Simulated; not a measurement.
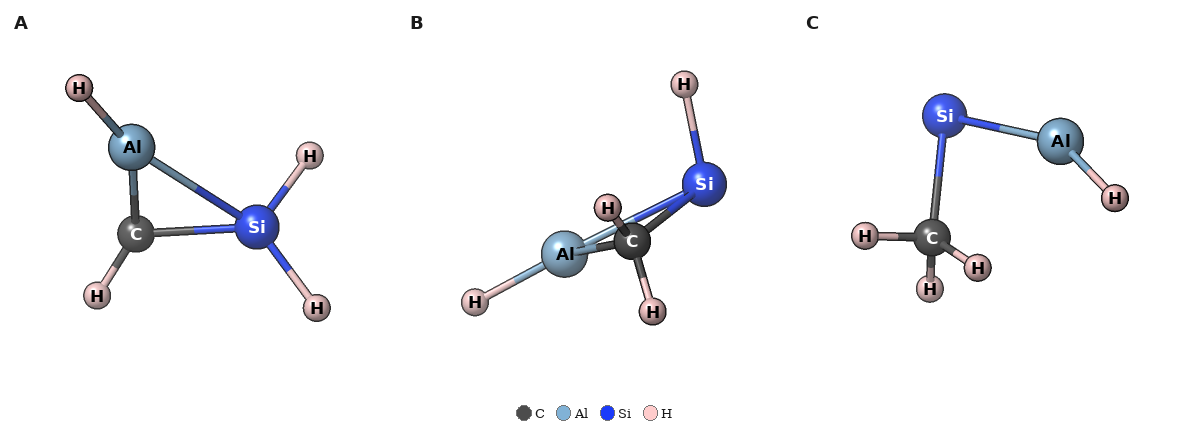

3 stationary structures of one formula. State: neutral, doublet. Geometries: PBE-D4/def2-SVP. Electronic energies: PBE-D4/def2-SVP, without zero-point energy. No frequency run is at hand to confirm each as a minimum. Each is one conformer, not always the lowest.

Question: Which structure is the most stable?

Answer: C is lowest (Cs); B lies 0.147 eV above it (C1), A lies 0.723 eV above it (C1).

Run times: 3 timed runs behind this (inputs of 7 atoms) took 16 to 40 s of wall time each, on 2 threads of Arm Neoverse V1. The hosts were shared, and the program was a development build.
